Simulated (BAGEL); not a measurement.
# A workflow on CH4Se (SMILES C[SeH])

We compute a single-point energy (HF/cc-pVDZ), then the energy (CASSCF(2,2)/cc-pVDZ) of CH4Se. 

The calculation is run with BAGEL 1.2.2.

4 further runs of the same task are left out: 2 that didn't finish, 2 set aside as unsound or not needed.

### Step 1. The system as given

The species is CH4Se (6 atoms), meant as a singlet with charge 0. SMILES: `C[SeH]`. Geometry: relaxed at PBE0-D4/def2-TZVP.

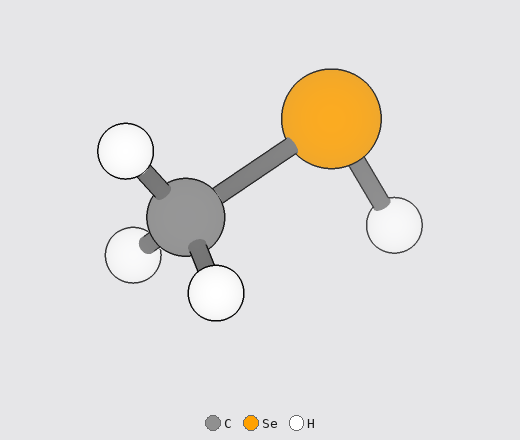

Viewed from a chosen angle; carbon grey, selenium orange, hydrogen white.

### Step 2. A single-point energy at HF/cc-pVDZ (density fitting with cc-pvtz-jkfit) (run 1)

job.json

```json
{ "bagel": [

{
  "title": "molecule",
  "basis": "cc-pvdz.json",
  "df_basis": "cc-pvtz-jkfit",
  "angstrom": "true",
  "geometry": [
    { "atom": "C", "xyz": [      -0.134417,      -0.353455,      -0.393790 ] },
    { "atom": "Se", "xyz": [       0.854283,       0.256845,       1.170710 ] },
    { "atom": "H", "xyz": [      -1.197917,      -0.413155,      -0.174790 ] },
    { "atom": "H", "xyz": [       0.243900,      -1.350000,      -0.617200 ] },
    { "atom": "H", "xyz": [       0.051283,       0.300445,      -1.242690 ] },
    { "atom": "H", "xyz": [       0.182783,       1.559645,       1.257810 ] }
  ]
},

{ "title": "hf" },

{ "title": "print", "file": "orbitals.molden", "orbitals": "true" }

]}
```

The basis set cc-pVDZ is read from a file made from the Basis Set Exchange's data (not shown).

On the command line:

```bash
$ BAGEL_NUM_THREADS=1 BAGEL job.json > job.out
```

Log:

```text
* using 1 threads per process

  ===============================================================
  ===============================================================

  *** Geometry ***

  { "atom" : "C", "xyz" : [     -0.254011,     -0.667933,     -0.744155 ] },
  { "atom" : "Se", "xyz" : [      1.614361,      0.485367,      2.212321 ] },
  { "atom" : "H", "xyz" : [     -2.263735,     -0.780750,     -0.330305 ] },
  { "atom" : "H", "xyz" : [      0.460904,     -2.551130,     -1.166339 ] },
  { "atom" : "H", "xyz" : [      0.096911,      0.567759,     -2.348344 ] },
  { "atom" : "H", "xyz" : [      0.345410,      2.947302,      2.376916 ] },

  Number of auxiliary basis functions:      406

  Since a DF basis is specified, we compute 2- and 3-index integrals:
    o Being stored without compression. Storage requirement is 0.012 GB

  Number of basis functions:       61
  Number of electrons      :       44

    * METHOD: MOLECULE                             0.14

  *** RHF ***

  === Nuclear Repulsion ===
   100.4725035668

      * DIIS with orbital gradients will be used.

  === RHF iteration (cc-pvdz.json) ===
      0      -2439.93685586          0.01378918           0.04
      1      -2439.99207301          0.00602725           0.04
      2      -2440.00257516          0.00152046           0.04
      3      -2440.00343980          0.00022240           0.04
      4      -2440.00345782          0.00004672           0.04
      5      -2440.00345951          0.00001385           0.04
      6      -2440.00345962          0.00000339           0.04
      7      -2440.00345962          0.00000097           0.04
      8      -2440.00345962          0.00000040           0.04
      9      -2440.00345962          0.00000008           0.04
     10      -2440.00345962          0.00000003           0.04
     11      -2440.00345962          0.00000001           0.04
    * SCF iteration converged.

    * Permanent dipole moment:
           (    0.395960,    -0.034097,     0.440063) a.u.

    * METHOD: HF                                   0.56

    * METHOD: PRINT                                0.01

  ===============================================================
```

It took 0.87 s on 1 thread of Arm Neoverse V2, shared host; peak memory 0.25 GiB.

### Step 3. A single-point energy at CASSCF(2,2)/cc-pVDZ (density fitting with cc-pvtz-jkfit, 2 states averaged) (run 2)

calc.json

```json
{ "bagel" : [

{
  "title" : "molecule",
  "basis" : "cc-pvdz.json",
  "df_basis" : "cc-pvtz-jkfit",
  "angstrom" : true,
  "geometry" : [
    { "atom" : "C", "xyz" : [      -0.134417,      -0.353455,      -0.393790 ] },
    { "atom" : "Se", "xyz" : [       0.854283,       0.256845,       1.170710 ] },
    { "atom" : "H", "xyz" : [      -1.197917,      -0.413155,      -0.174790 ] },
    { "atom" : "H", "xyz" : [       0.243900,      -1.350000,      -0.617200 ] },
    { "atom" : "H", "xyz" : [       0.051283,       0.300445,      -1.242690 ] },
    { "atom" : "H", "xyz" : [       0.182783,       1.559645,       1.257810 ] }
  ]
},

{ "title" : "hf", "charge" : 0 },

{ "title" : "casscf", "nstate" : 2, "nact" : 2, "nclosed" : 21, "charge" : 0, "active" : [18, 26], "maxiter" : 200, "natocc" : true },

{ "title" : "print", "file" : "orbitals.molden", "orbitals" : true }

]}
```

The basis set cc-pVDZ is read from a file made from the Basis Set Exchange's data (not shown).

On the command line:

```bash
$ BAGEL_NUM_THREADS=1 BAGEL calc.json > calc.out
```

Log:

```text
* using 1 threads per process

  ===============================================================
  ===============================================================

  *** Geometry ***

  { "atom" : "C", "xyz" : [     -0.254011,     -0.667933,     -0.744155 ] },
  { "atom" : "Se", "xyz" : [      1.614361,      0.485367,      2.212321 ] },
  { "atom" : "H", "xyz" : [     -2.263735,     -0.780750,     -0.330305 ] },
  { "atom" : "H", "xyz" : [      0.460904,     -2.551130,     -1.166339 ] },
  { "atom" : "H", "xyz" : [      0.096911,      0.567759,     -2.348344 ] },
  { "atom" : "H", "xyz" : [      0.345410,      2.947302,      2.376916 ] },

  Number of auxiliary basis functions:      406

  Since a DF basis is specified, we compute 2- and 3-index integrals:
    o Being stored without compression. Storage requirement is 0.012 GB

  Number of basis functions:       61
  Number of electrons      :       44

    * METHOD: MOLECULE                             0.14

  *** RHF ***

  === Nuclear Repulsion ===
   100.4725035668

      * DIIS with orbital gradients will be used.

  === RHF iteration (cc-pvdz.json) ===
      0      -2439.93685586          0.01378918           0.04
      1      -2439.99207301          0.00602725           0.04
      2      -2440.00257516          0.00152046           0.04
      3      -2440.00343980          0.00022240           0.04
      4      -2440.00345782          0.00004672           0.04
      5      -2440.00345951          0.00001385           0.04
      6      -2440.00345962          0.00000339           0.04
      7      -2440.00345962          0.00000097           0.04
      8      -2440.00345962          0.00000040           0.04
      9      -2440.00345962          0.00000008           0.04
     10      -2440.00345962          0.00000003           0.04
     11      -2440.00345962          0.00000001           0.04
    * SCF iteration converged.

    * Permanent dipole moment:
           (    0.395960,    -0.034097,     0.440063) a.u.

    * METHOD: HF                                   0.56

  ---------------------------
      CASSCF calculation
  ---------------------------

    ==== Active orbitals : =====
         Orbital 18
         Orbital 26
    ============================

    * nstate   :      2
    * nclosed  :     21
    * nact     :      2
    * nvirt    :     38
  === CASSCF iteration (cc-pvdz.json) ===

    * Using the second-order algorithm

      0  0     -2440.00435283     6.19e-03      0.01
      0  1     -2439.38921744     0.00e+00      0.01

      1  0     -2439.99815920     2.70e-03      0.27
      1  1     -2439.44518478     0.00e+00      0.27

      2  0     -2439.99982684     2.22e-03      0.20
      2  1     -2439.47697733     0.00e+00      0.20

      3  0     -2440.00050065     2.04e-03      0.24
      3  1     -2439.51177285     0.00e+00      0.24

      4  0     -2440.00053106     1.72e-03      0.22
      4  1     -2439.53035636     0.00e+00      0.22

      5  0     -2439.99987434     1.18e-03      0.26
      5  1     -2439.55092290     0.00e+00      0.26

      6  0     -2439.99687192     4.19e-03      0.23
      6  1     -2439.64417011     0.00e+00      0.23

      7  0     -2439.99852785     2.54e-03      0.23
      7  1     -2439.71272489     0.00e+00      0.23

      8  0     -2439.99904551     4.79e-03      0.19
      8  1     -2439.79747136     0.00e+00      0.19

      9  0     -2440.00199181     3.51e-04      0.19
      9  1     -2439.80389978     0.00e+00      0.19

     10  0     -2440.00191893     3.26e-06      0.19
     10  1     -2439.80404902     0.00e+00      0.19

     11  0     -2440.00191788     3.64e-08      0.19
     11  1     -2439.80405008     0.00e+00      0.19

     12  0     -2440.00191788     1.67e-09      0.16
     12  1     -2439.80405008     0.00e+00      0.16

    * Second-order optimization converged. *

     guess   0:   closed 1.                   open ..
     guess   1:   closed ..                   open 11

  === FCI iteration ===

      0  0     -2440.00163715     5.83e-03      0.00
      0  1     -2439.80405008     2.17e-08      0.00

      1  0 *   -2440.00191788     1.11e-16      0.00
      1  1 *   -2439.80405008     8.06e-17      0.00

     * ci vector, state   0, <S^2> = 0.0000
       2.     0.9997102458

     * ci vector, state   1, <S^2> = 0.0000
       ab    -0.7071067812
       ba    -0.7071067812

    * METHOD: CASSCF                               2.67

    * METHOD: PRINT                                0.01

  ===============================================================
```

It took 3.6 s on 1 thread of Arm Neoverse V2, shared host; peak memory 0.25 GiB.

### Step 4. Outcome

```
                                                                     quantity           value
                                              run 1, HF/cc-pVDZ: total energy  -2440.00346 Eh
                                             run 1, HF/cc-pVDZ: dipole moment          1.51 D
                                               run 1, HF/cc-pVDZ: HOMO energy        -9.04 eV
                                               run 1, HF/cc-pVDZ: LUMO energy         3.82 eV
                                             run 1, HF/cc-pVDZ: HOMO–LUMO gap        12.86 eV
                  run 2, CASSCF(2,2)/cc-pVDZ: energy of the lowest of 2 roots  -2440.00192 Eh
run 2, CASSCF(2,2)/cc-pVDZ: lowest excitation energy within this active space         5.38 eV
```

In words: The orbitals (run 2, CASSCF(2,2)/cc-pVDZ) are averaged over several states, so each root lies above its own optimum (it can stand above Hartree-Fock), and forces and dipoles share that bias.
